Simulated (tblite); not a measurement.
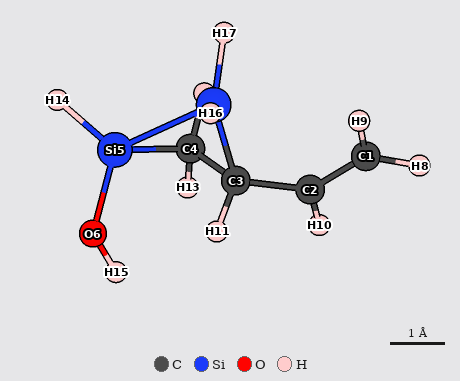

C$_{4}$H$_{10}$OSi$_{2}$, before the relaxation. Style: ball-and-stick. Shown at a tilt.

The calculation used GFN2-xTB geometry optimisation, gas phase (tblite).

```xyz
17

C    -2.6155   -0.1781    0.1750
C    -1.6282    0.2995   -0.5589
C    -0.2134    0.3819   -0.0885
C     0.6485   -0.4958   -0.9719
Si    2.0886    0.0003    0.1092
O     2.4074    1.6728    0.0687
Si    0.3193   -0.5948    1.3412
H    -3.6393   -0.2060   -0.2326
H    -2.4267   -0.5270    1.1759
H    -1.8627    0.6428   -1.5660
H     0.0889    1.4327   -0.0367
H     0.4500   -1.5852   -0.9059
H     0.6326   -0.0712   -1.9824
H     3.2203   -0.9077    0.1220
H     1.9169    2.1658   -0.6251
H     0.4039    0.0332    2.6670
H     0.2023   -2.0510    1.2989
```

> Predict the outcome.

H10 moves most after the best rigid fit: 2.46 Å. By element the largest moves are H 2.46 Å, O 1.39 Å, C 0.97 Å, Si 0.48 Å. Near-neighbour distances that change, for instance: C3–Si5 2.342 → 2.715 Å, C3–Si7 1.812 → 1.954 Å, Si5–Si7 2.237 → 2.320 Å, Si5–O6 1.703 → 1.634 Å. Bond angles that change, for instance: O6–Si5–H14 118.0° → 98.5°, C3–C4–Si5 87.0° → 101.8°, Si5–Si7–H17 108.2° → 122.9°. Among other motions, torsion angles change about C2–C3 by about 100°, C3–C4 by about 65°, Si5–O6 by about 45°. Over 157 geometry steps the energy falls by 195.4 kJ/mol. Cost: 4 s on 1 thread of Intel(R) Xeon(R) Processor @ 2.50GHz, with other jobs on the host.

History of the run:

```
step  E − E(0), kJ/mol
   0              0.00
   1            -46.36
   2            -69.07
   3            -94.23
   4           -106.64
   5           -115.46
   6           -122.63
   7           -132.00
   8           -138.77
   9           -144.59
  10           -147.78
  18           -162.52
  25           -170.33
  33           -178.70
  41           -183.45
  49           -185.92
  56           -186.78
  64           -187.00
  72           -187.17
  80           -187.40
  87           -187.61
  95           -187.80
 103           -188.17
 111           -189.60
 118           -191.84
 126           -193.30
 134           -194.67
 142           -195.30
 149           -195.39
 157           -195.42
```

The structure at the end:

```xyz
17

C    -2.8932   -0.4494   -0.0740
C    -1.5990   -0.6283   -0.2823
C    -0.5408    0.3577    0.0331
C     0.5364    0.4655   -1.0849
Si    2.0977   -0.2378   -0.1990
O     3.4116    0.7325   -0.1618
Si    0.5589   -0.2293    1.5376
H    -3.6216   -1.2123   -0.2914
H    -3.2767    0.4736    0.3309
H    -1.2462   -1.5695   -0.6884
H    -1.0125    1.3257    0.2154
H     0.2296   -0.0885   -1.9716
H     0.6511    1.5017   -1.4067
H     2.7109   -1.4086   -0.8183
H     3.3635    1.6523    0.0829
H     0.5704    0.7836    2.6083
H     0.0528   -1.4566    2.1601
```

The end point in the same view:

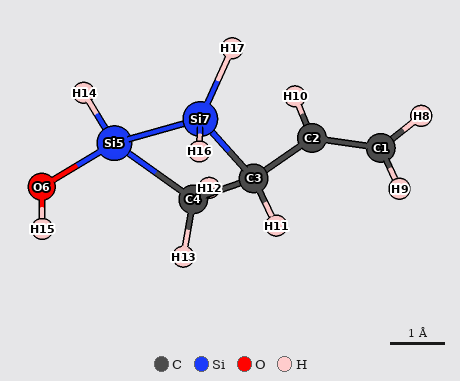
